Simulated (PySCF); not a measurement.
```xyz
31
charge 0, multiplicity 1
Cu    0.1531    0.7751    0.0138
O     2.1224    1.0713    0.0338
C     2.6585    2.2139    0.0494
C     4.1694    2.2215    0.0574
C     1.9861    3.4492    0.0603
C     0.5863    3.6355    0.0541
C     0.0734    5.0558    0.0664
N    -0.2963    2.6589    0.0348
H     4.5996    3.2316    0.0683
H     4.5270    1.6645    0.9373
H     4.5354    1.6810   -0.8294
H     2.6013    4.3492    0.0752
H     0.8850    5.7930    0.1098
H    -0.5860    5.2143    0.9349
H    -0.5233    5.2511   -0.8392
H    -1.2490    3.0133    0.0342
C    -0.6216   -0.8749   -0.0166
N    -1.1064   -1.9415   -0.0371
C    -1.6845   -3.2486   -0.0560
C    -2.6005   -3.3474   -1.2783
C    -0.5507   -4.2731   -0.1433
C    -2.4841   -3.4325    1.2358
H    -2.0318   -3.1848   -2.2051
H    -3.0579   -4.3466   -1.3185
H    -3.4025   -2.5974   -1.2253
H    -0.9691   -5.2901   -0.1558
H     0.1237   -4.1810    0.7200
H     0.0369   -4.1242   -1.0605
H    -3.2810   -2.6788    1.3107
H    -1.8306   -3.3377    2.1148
H    -2.9441   -4.4313    1.2475
```

What structure does this define?

It has 31 atoms: 10 carbon, 17 hydrogen, 1 copper, 2 nitrogen and 1 oxygen (C₁₀H₁₇CuN₂O). Its SMILES string is `CC1/C=C(/C)[O][Cu](<-[C-]#[N+]C(C)(C)C)<-[NH]=1`. Among its groups: alkene.

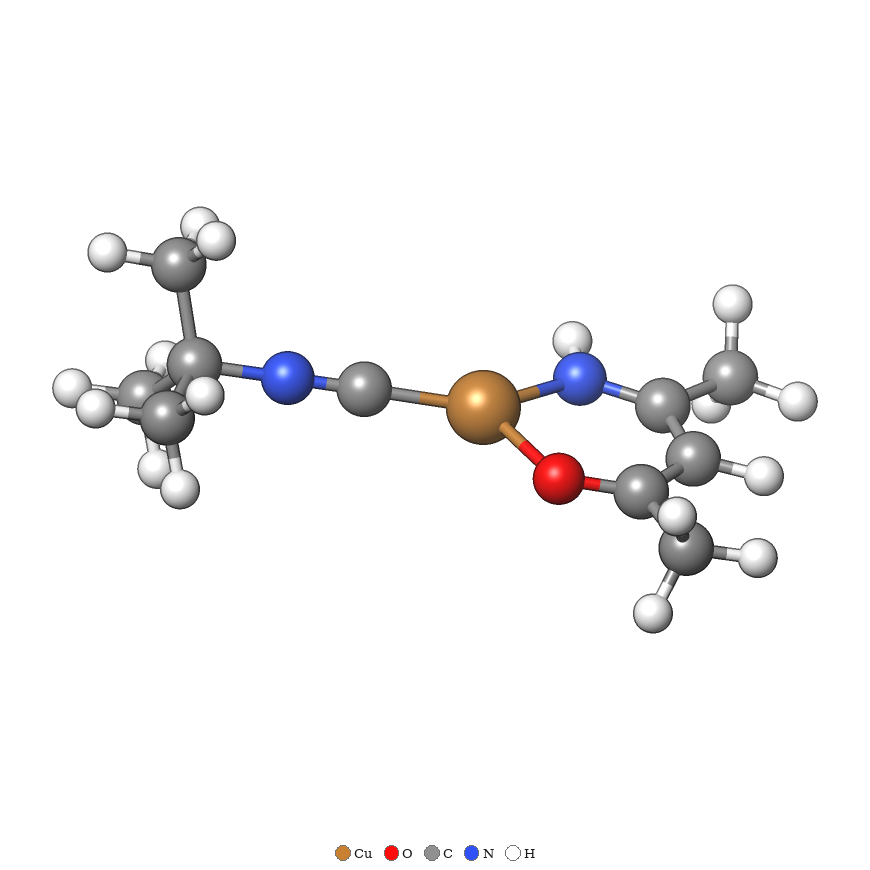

Source: calculation with PySCF.

Cost: the TDDFT CAM-B3LYP/def2-SVPD run behind this (31 atoms in its input) took 13 min of wall time on 2 threads of Intel Xeon Platinum 8259CL, with a peak memory of 4.3 GiB. The host was shared with other jobs, which can slow a run.
